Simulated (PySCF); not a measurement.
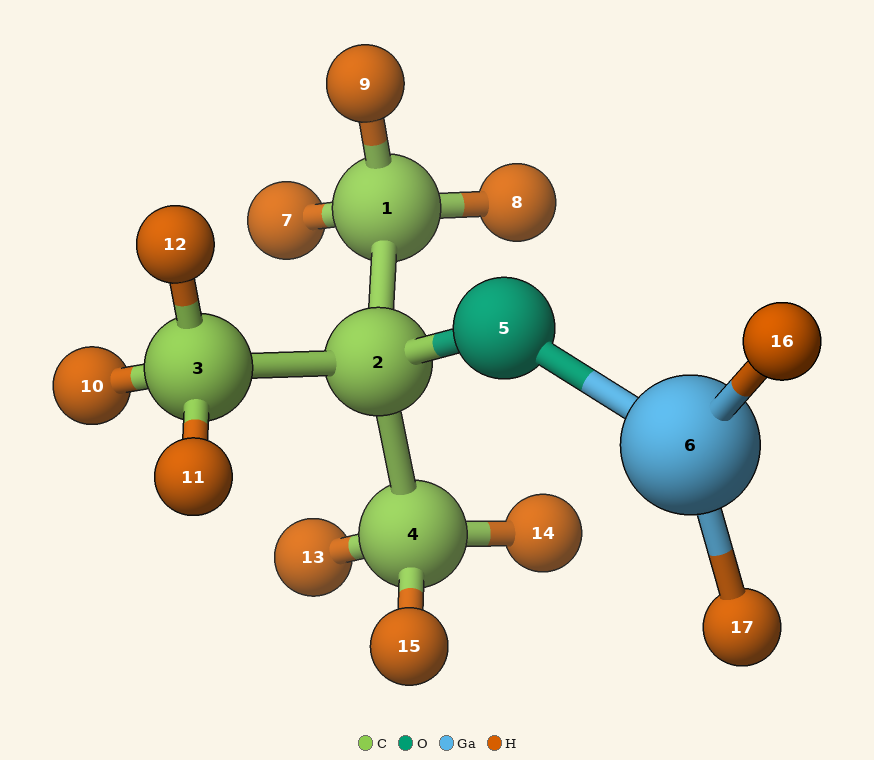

Atoms carry their numbers in the input. The geometry was computed by an optimisation with PBE0-D3(BJ)/def2-SVP. No frequency run is at hand to confirm it as a minimum.

List the bonds and their lengths.

| bond | length (Å) |
| --- | --- |
| C1–C2 | 1.528 |
| C1–H7 | 1.101 |
| C1–H8 | 1.101 |
| C1–H9 | 1.100 |
| C2–C3 | 1.528 |
| C2–C4 | 1.526 |
| C2–O5 | 1.413 |
| C3–H10 | 1.101 |
| C3–H11 | 1.101 |
| C3–H12 | 1.100 |
| C4–H13 | 1.100 |
| C4–H14 | 1.102 |
| C4–H15 | 1.102 |
| O5–Ga6 | 1.782 |
| Ga6–H16 | 1.559 |
| Ga6–H17 | 1.564 |

Time and hardware: the PBE0-D3(BJ)/def2-SVP geometry optimisation behind this (17 atoms in its input) needed 86 s (wall time) on one thread (processor not recorded).
